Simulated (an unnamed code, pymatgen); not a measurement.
# Powder patterns of TeI6 with pymatgen

Aim: the powder lines of TeI6, from the structure by a short script. The structure is made up (other elements in a known structure type) and was relaxed with DFT (r2SCAN) in that symmetry; it need not be stable.

Library: pymatgen 2026.9.24; kinematic powder neutron diffraction, constant wavelength, bound coherent scattering lengths of natural elements, Lorentz factor 1/(sin² θ cos θ), nuclear scattering alone.

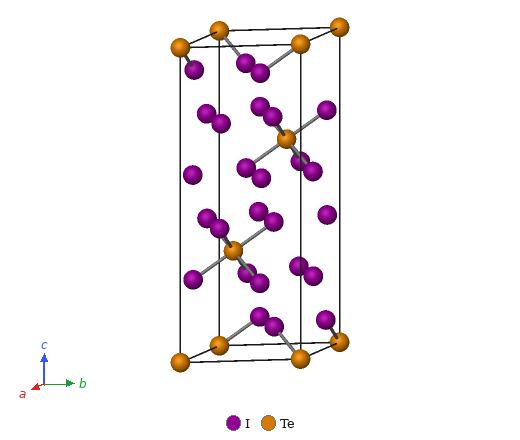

The cell (iodine purple, tellurium orange).

## Run 1: neutrons of λ = 1.225 Å

Contents of sample.cif:

```cif
data_sample
_cell_length_a 7.25706
_cell_length_b 7.25706
_cell_length_c 18.83511
_cell_angle_alpha 90.0000
_cell_angle_beta 90.0000
_cell_angle_gamma 120.0000
_space_group_name_H-M_alt 'R-3'
_space_group_IT_number 148
loop_
_space_group_symop_operation_xyz
  'x,y,z'
  '-x,-y,-z'
  '-y,x-y,z'
  'y,-x+y,-z'
  '-x+y,-x,z'
  'x-y,x,-z'
  'x+666667/1000000,y+333333/1000000,z+333333/1000000'
  '-x+666667/1000000,-y+333333/1000000,-z+333333/1000000'
  '-y+666667/1000000,x-y+333333/1000000,z+333333/1000000'
  'y+666667/1000000,-x+y+333333/1000000,-z+333333/1000000'
  '-x+y+666667/1000000,-x+333333/1000000,z+333333/1000000'
  'x-y+666667/1000000,x+333333/1000000,-z+333333/1000000'
  'x+333333/1000000,y+666667/1000000,z+666667/1000000'
  '-x+333333/1000000,-y+666667/1000000,-z+666667/1000000'
  '-y+333333/1000000,x-y+666667/1000000,z+666667/1000000'
  'y+333333/1000000,-x+y+666667/1000000,-z+666667/1000000'
  '-x+y+333333/1000000,-x+666667/1000000,z+666667/1000000'
  'x-y+333333/1000000,x+666667/1000000,-z+666667/1000000'
loop_
_atom_site_label
_atom_site_type_symbol
_atom_site_fract_x
_atom_site_fract_y
_atom_site_fract_z
_atom_site_occupancy
  I1 I 0.65821 0.99516 0.24488 1
  Te1 Te 0.000000 0.000000 0.000000 1
```

File run.py:

```python
from pymatgen.analysis.diffraction.neutron import NDCalculator
from pymatgen.io.cif import CifParser

s = CifParser("sample.cif", occupancy_tolerance=1.01).parse_structures(primitive=False)[0]
print(s.composition.formula, "|", len(s), "sites | density %.3f g/cm^3" % s.density)
calc = NDCalculator(wavelength=1.225)
pat = calc.get_pattern(s, two_theta_range=(1, 35))
print("2theta      d       I   hkl x multiplicity")
for tt, d, i, hkls in zip(pat.x, pat.d_hkls, pat.y, pat.hkls):
    if i >= 1:
        print("%7.3f %7.4f %7.2f  " % (tt, d, i) + " ".join("(" + " ".join(map(str, h["hkl"])) + ")x%d" % h["multiplicity"] for h in hkls))
```

```console
$ python run.py
```

```text
Te3 I18 | 21 sites | density 5.155 g/cm^3
2theta      d       I   hkl x multiplicity
 11.794  5.9617    6.23  (1 0 -1 1)x12
 13.457  5.2276    7.30  (1 0 -1 2)x12
 18.708  3.7684    2.41  (1 0 -1 4)x12
 19.436  3.6285    8.35  (2 -1 -1 0)x6
 21.855  3.2311    2.53  (1 0 -1 5)x12
 22.485  3.1416  100.00  (2 -1 -1 3)x12
 22.503  3.1392   13.37  (0 0 0 6)x2
 22.794  3.0996    2.80  (2 0 -2 1)x12
 23.715  2.9808    1.07  (2 0 -2 2)x12
 27.105  2.6138    2.19  (2 0 -2 4)x12
 28.673  2.4736    1.63  (1 0 -1 7)x12
 29.903  2.3740   35.08  (2 -1 -1 6)x12
 30.127  2.3568    2.91  (3 -1 -2 1)x24
 30.844  2.3033    2.14  (3 -1 -2 2)x24
 33.572  2.1208    2.30  (3 -1 -2 4)x24
 34.000  2.0949   39.80  (3 0 -3 0)x6
 34.036  2.0928    2.10  (0 0 0 9)x2
```

It took 1.3 s on 4 threads of Arm Neoverse V2, on a shared host, peak memory 0.17 GiB.

17 lines are printed; the strongest is 2 -1 3 at 22.48° (d = 3.142 Å).

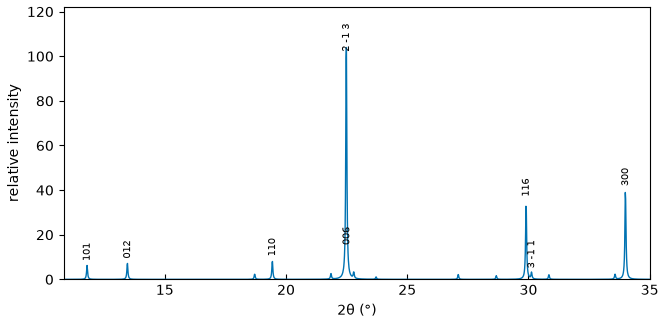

**Reading.** The cell of run 1 is trigonal, R-3. All indices obey -h+k+l=3n, so the lattice is rhombohedrally centred (R). The space group sets no further condition on zones or rows. Absences alone leave R3, R-3, R32, R3m and R-3m; intensities must choose among them. pymatgen writes hexagonal indices with four numbers and prints one member of each family of equal d, which need not be the member that the centring allows; its multiplicities count absent members too.

[Logs are printed without paths, hosts, clocks, repeated set-up lines and the standing remarks that a program may print on its own settings, such as how far it seeks lower states.]

[A formula made up here can match a known compound.]
